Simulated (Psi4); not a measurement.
CaI: property calculation

- system: CaI, multiplicity 2
- method: TPSS/def2-SVP, UKS, core potentials def2 (Psi4 1.11)

The geometry comes from this level: GFN2-xTB.

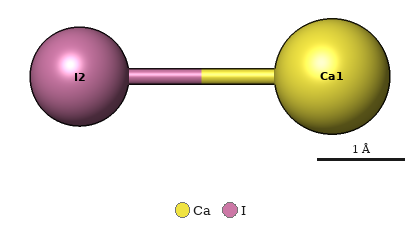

The structure as given in the input (ball-and-stick view, seen on its broad side; atoms are numbered from 1 in the order of the input). Sticks mark near contacts. Bond lengths as drawn: Ca–I 2.93 Å.

Input (job.py):
```python
import psi4

psi4.set_memory('1600 MB')
psi4.set_num_threads(1)
psi4.core.set_output_file('cai.out', False)

geom = psi4.geometry("""
0 2
Ca     0.000000     0.000000     0.000000
I      0.000000     0.000000     2.927200
symmetry c1
""")

options = {'basis': 'def2-SVP', 'reference': 'uks', 'puream': True, 'scf_type': 'pk', 'dft_radial_points': 35, 'dft_spherical_points': 110, 'maxiter': 150}
psi4.set_options(options)

E, wfn = psi4.energy('TPSS', molecule=geom, return_wfn=True)
psi4.oeprop(wfn, 'DIPOLE', 'QUADRUPOLE', 'MULLIKEN_CHARGES', 'LOWDIN_CHARGES')
print(f'TPSS energy: {E:.10f} Eh')
```

Run on 1 thread of Intel Xeon (Sapphire Rapids), 64 GiB of memory available, shared host.

Launched with:
```bash
python job.py
```

The program's output:
```
=> Loading Basis Set <=

    Name: DEF2-SVP
    Role: ORBITAL
    Keyword: BASIS

    !!!  WARNING: ECP capability is in beta. Please check occupations closely.  !!!

         ---------------------------------------------------------
                                   SCF
                              UKS Reference
                        1 Threads,   1525 MiB Core
         ---------------------------------------------------------

  ==> Geometry <==

    Molecular point group: c1
    Full point group: C_inf_v

    Geometry (in Angstrom), charge = 0, multiplicity = 2:

       Center              X                  Y                   Z               Mass
    ------------   -----------------  -----------------  -----------------  -----------------
         CA           0.000000000000     0.000000000000    -2.226171923894    39.962590863000
         I            0.000000000000     0.000000000000     0.701028076106   126.904471900000

  Running in c1 symmetry.

  Rotational constants: A = ************  B =      0.06473  C =      0.06473 [cm^-1]
  Rotational constants: A = ************  B =   1940.67345  C =   1940.67345 [MHz]
  Nuclear repulsion =   90.389657466179287

  Charge       = 0
  Multiplicity = 2
  Electrons    = 45
  Nalpha       = 23
  Nbeta        = 22

  ==> Algorithm <==

  SCF Algorithm Type is PK.
  DIIS enabled.
  MOM disabled.
  Fractional occupation disabled.
  Guess Type is SAD.
  Energy threshold   = 1.00e-06
  Density threshold  = 1.00e-06
  Integral threshold = 1.00e-12

  ==> Primary Basis <==

  Basis Set: DEF2-SVP
    Blend: DEF2-SVP
    Number of shells: 20
    Number of basis functions: 50
    Number of Cartesian functions: 54
    Spherical Harmonics?: true
    Max angular momentum: 2

  Core potential: DEF2-SVP
    Number of shells: 4
    Number of ECP primitives: 29
    Number of ECP core electrons: 28
    Max angular momentum: 3

  ==> DFT Potential <==

   => LibXC <=

    Version 7.1.2

   => Composite Functional: TPSS <=

    TPSS Meta-GGA XC Functional

    Deriv               =              1
    GGA                 =           TRUE
    Meta                =           TRUE

    Exchange Hybrid     =          FALSE
    MP2 Hybrid          =          FALSE

   => Exchange Functionals <=

    1.0000   XC_MGGA_X_TPSS

   => Correlation Functionals <=

    1.0000   XC_MGGA_C_TPSS

   => LibXC Density Thresholds  <==

    XC_MGGA_C_TPSS:  1.00E-15
    XC_MGGA_X_TPSS:  1.00E-15

   => Molecular Quadrature <=

    Radial Scheme          =       TREUTLER
    Pruning Scheme         =           NONE
    Nuclear Scheme         =       TREUTLER

    Blocking Scheme        =         OCTREE
    BS radius alpha        =              1
    Pruning alpha          =              1
    Radial Points          =             35
    Spherical Points       =            110
    Total Points           =           7419
    Total Blocks           =             94
    Max Points             =            252
    Max Functions          =             50
    Weights Tolerance      =       1.00E-15

  ==> Integral Setup <==

  Using in-core PK algorithm.
   Calculation information:
      Number of atoms:                   2
      Number of AO shells:              20
      Number of primitives:             50
      Number of atomic orbitals:        54
      Number of basis functions:        50

      Integral cutoff                 1.00e-12
      Number of threads:                 1

  Performing in-core PK
  Using 1626900 doubles for integral storage.
  We computed 20154 shell quartets total.
  Whereas there are 22155 unique shell quartets.

  ==> DiskJK: Disk-Based J/K Matrices <==

    J tasked:                  Yes
    K tasked:                   No
    wK tasked:                  No
    Memory [MiB]:             1121
    Schwarz Cutoff:          1E-12

  Cached 100.0% of DFT collocation blocks in 0.022 [GiB].

  Minimum eigenvalue in the overlap matrix is 2.1613231518E-02.
  Reciprocal condition number of the overlap matrix is 6.4168556006E-03.
    Using symmetric orthogonalization.

  ==> Pre-Iterations <==

  SCF Guess: Superposition of Atomic Densities via on-the-fly atomic UHF (no occupation information).

   -------------------------
    Irrep   Nso     Nmo
   -------------------------
     A         50      50
   -------------------------
    Total      50      50
   -------------------------

  ==> Iterations <==

                        Total Energy        Delta E     RMS |[F,P]|

   @UKS iter SAD:  -972.18198158120924   -9.72182e+02   0.00000e+00
   @UKS iter   1:  -974.88165664249732   -2.69968e+00   1.20184e-02 DIIS/ADIIS
   @UKS iter   2:  -968.68257272070616    6.19908e+00   3.74710e-02 DIIS/ADIIS
   @UKS iter   3:  -975.11860486613170   -6.43603e+00   5.36983e-03 DIIS/ADIIS
   @UKS iter   4:  -975.13190273703924   -1.32979e-02   3.07663e-03 DIIS/ADIIS
   @UKS iter   5:  -975.15872755143710   -2.68248e-02   5.70497e-04 DIIS/ADIIS
   @UKS iter   6:  -975.15917173120056   -4.44180e-04   2.45221e-04 DIIS/ADIIS
   @UKS iter   7:  -975.15931620415199   -1.44473e-04   3.70050e-05 DIIS
   @UKS iter   8:  -975.15931842198995   -2.21784e-06   8.86561e-06 DIIS
   @UKS iter   9:  -975.15931867941822   -2.57428e-07   1.16139e-06 DIIS
   @UKS iter  10:  -975.15931868574160   -6.32338e-09   1.21302e-07 DIIS
  Energy and wave function converged.

  ==> Post-Iterations <==

   Electrons on quadrature grid:
      Nalpha   =   22.9987278269 ; deviation = -1.272e-03
      Nbeta    =   21.9987272319 ; deviation = -1.273e-03
      Ntotal   =   44.9974550588 ; deviation = -2.545e-03

   @Spin Contamination Metric:   1.644482753E-04
   @S^2 Expected:                7.500000000E-01
   @S^2 Observed:                7.501644483E-01
   @S   Expected:                5.000000000E-01
   @S   Observed:                5.000000000E-01

    Orbital Energies [Eh]
    ---------------------

    Alpha Occupied:

       1A   -144.752974     2A    -15.181431     3A    -12.331595
       4A    -12.331595     5A    -12.329950     6A     -6.597413
       7A     -4.648836     8A     -4.645489     9A     -4.645489
      10A     -1.764813    11A     -1.763182    12A     -1.763182
      13A     -1.760634    14A     -1.760188    15A     -1.754738
      16A     -1.058485    17A     -1.058485    18A     -1.053098
      19A     -0.588740    20A     -0.242740    21A     -0.212578
      22A     -0.212578    23A     -0.143288

    Alpha Virtual:

      24A     -0.072882    25A     -0.072801    26A     -0.072089
      27A     -0.072089    28A     -0.069951    29A     -0.031192
      30A     -0.031191    31A      0.012086    32A      0.059622
      33A      0.126381    34A      0.126458    35A      0.140673
      36A      0.140673    37A      0.157383    38A      0.359500
      39A      0.414876    40A      0.415869    41A      0.415869
      42A      0.437522    43A      0.439731    44A      0.506038
      45A      0.506038    46A      0.695491    47A     18.556894
      48A     18.556894    49A     18.679907    50A     55.959124

    Beta Occupied:

       1A   -144.752152     2A    -15.180337     3A    -12.330703
       4A    -12.330703     5A    -12.328541     6A     -6.597243
       7A     -4.648499     8A     -4.645417     9A     -4.645417
      10A     -1.764393    11A     -1.762869    12A     -1.762869
      13A     -1.760570    14A     -1.760125    15A     -1.751245
      16A     -1.054901    17A     -1.054901    18A     -1.048162
      19A     -0.587537    20A     -0.240227    21A     -0.211992
      22A     -0.211992

    Beta Virtual:

      23A     -0.128948    24A     -0.065148    25A     -0.065148
      26A     -0.062617    27A     -0.062552    28A     -0.061250
      29A     -0.022578    30A     -0.022578    31A      0.031273
      32A      0.061612    33A      0.127171    34A      0.127197
      35A      0.133643    36A      0.133643    37A      0.154968
      38A      0.360887    39A      0.416855    40A      0.416900
      41A      0.416900    42A      0.437760    43A      0.439975
      44A      0.507343    45A      0.507343    46A      0.697297
      47A     18.557015    48A     18.557015    49A     18.680462
      50A     55.959236

    Final Occupation by Irrep:
              A
    DOCC [    22 ]
    SOCC [     1 ]
    NA   [    23 ]
    NB   [    22 ]

  @UKS Final Energy:  -975.15931868574160

   => Energetics <=

    Nuclear Repulsion Energy =             90.3896574661792869
    One-Electron Energy =               -1626.4749020191820819
    Two-Electron Energy =                 619.1772509917830121
    DFT Exchange-Correlation Energy =     -58.2513251245216637
    Empirical Dispersion Energy =           0.0000000000000000
    VV10 Nonlocal Energy =                  0.0000000000000000
    Total Energy =                       -975.1593186857415958

  UHF NO Occupations:
  HONO-2 :   21  A 1.9999722
  HONO-1 :   22  A 1.9999722
  HONO-0 :   23  A 1.0000000
  LUNO+0 :   24  A 0.0000278
  LUNO+1 :   25  A 0.0000278
  LUNO+2 :   26  A 0.0000129
  LUNO+3 :   27  A 0.0000046

Computation Completed

Properties will be evaluated at   0.000000,   0.000000,   0.000000 [a0]

Properties computed using the SCF density matrix

 Multipole Moments:

 ------------------------------------------------------------------------------------
     Multipole            Electronic (a.u.)      Nuclear  (a.u.)        Total (a.u.)
 ------------------------------------------------------------------------------------

 L = 1.  Multiply by 2.5417464519 to convert [e a0] to [Debye]
 Dipole X            :          0.0000153            0.0000000            0.0000153
 Dipole Y            :          0.0000035            0.0000000            0.0000035
 Dipole Z            :         49.0762689          -51.0183281           -1.9420593
 Magnitude           :                                                    1.9420593

 ------------------------------------------------------------------------------------

	total time  =          2 seconds =       0.03 minutes

Properties will be evaluated at   0.000000,   0.000000,   0.000000 [a0]
OEProp: No title given, name of density matrix used for the following properties is 'SCF alpha density'

 Multipole Moments:

 ------------------------------------------------------------------------------------
     Multipole            Electronic (a.u.)      Nuclear  (a.u.)        Total (a.u.)
 ------------------------------------------------------------------------------------

 L = 1.  Multiply by 2.5417464519 to convert [e a0] to [Debye]
 Dipole X            :          0.0000153            0.0000000            0.0000153
 Dipole Y            :          0.0000035            0.0000000            0.0000035
 Dipole Z            :         49.0762689          -51.0183281           -1.9420593
 Magnitude           :                                                    1.9420593

 L = 2.  Multiply by 1.3450342976 to convert [e a0^2] to [Debye ang]
 Quadrupole XX       :        -34.8713588            0.0000000          -34.8713588
 Quadrupole XY       :          0.0000256            0.0000000            0.0000256
 Quadrupole XZ       :         -0.0000352            0.0000000           -0.0000352
 Quadrupole YY       :        -34.8713587            0.0000000          -34.8713587
 Quadrupole YZ       :         -0.0000083            0.0000000           -0.0000083
 Quadrupole ZZ       :       -427.6760681          397.8267559          -29.8493122
 Traceless XX        :        130.9349031         -132.6089186           -1.6740156
 Traceless YY        :        130.9349032         -132.6089186           -1.6740154
 Traceless ZZ        :       -261.8698062          265.2178373            3.3480310

 ------------------------------------------------------------------------------------
  Mulliken Charges: (a.u.)
   Center  Symbol    Alpha    Beta     Spin     Total
       1    CA    10.28961  9.31714  0.97246  0.39325
       2     I    12.71039 12.68286  0.02754 -0.39325

   Total alpha = 23.00000, Total beta = 22.00000, Total charge = -0.00000

  Lowdin Charges: (a.u.)
   Center  Symbol    Alpha    Beta     Spin     Total
       1    CA    10.42264  9.45297  0.96967  0.12439
       2     I    12.57736 12.54703  0.03033 -0.12439

  Total alpha = 23.00000, Total beta = 22.00000, Total charge =  0.00000
```

Standard output:
```
TPSS energy: -975.1593186857 Eh
```

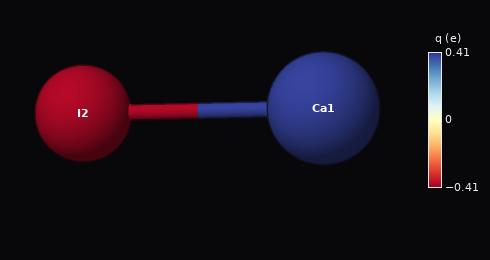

Mulliken charges, as the colour of each atom (ball-and-stick view, seen at a tilt; atoms are numbered from 1 in the order of the input). By element: Ca +0.39 and I −0.39 e.

Key numbers:

| quantity | value |
| --- | --- |
| outcome | converged |
| total energy | −975.159319 hartree |
| basis functions | 50 |
| ⟨S²⟩ | 0.750 |
| dipole moment | 4.94 D |
| wall time | 3.3 s |
| peak memory | 0.24 GiB |
